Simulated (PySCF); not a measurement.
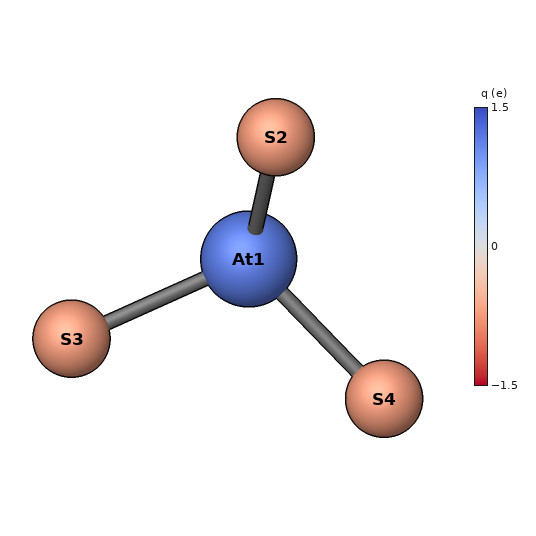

Atoms are coloured by their atomic polar tensor charges. The species has charge −1 and is a spin singlet. Computed geometry: PBE0/def2-SVPD with core potentials optimisation. Method: RKS-based PBE0, At def2-SVPD with ECP60, S def2-SVPD; scalar-relativistic core potentials; density fitting (PySCF 2.14.0).

Give the atomic polar tensor charges atom by atom.

```csv
atom,value (e)
At1,1.13
S2,−0.71
S3,−0.71
S4,−0.71
```

Cost: the PySCF run behind this (4 atoms in its input) took 38 s of wall time on 2 threads of Arm Neoverse V2. The host was shared with other jobs.
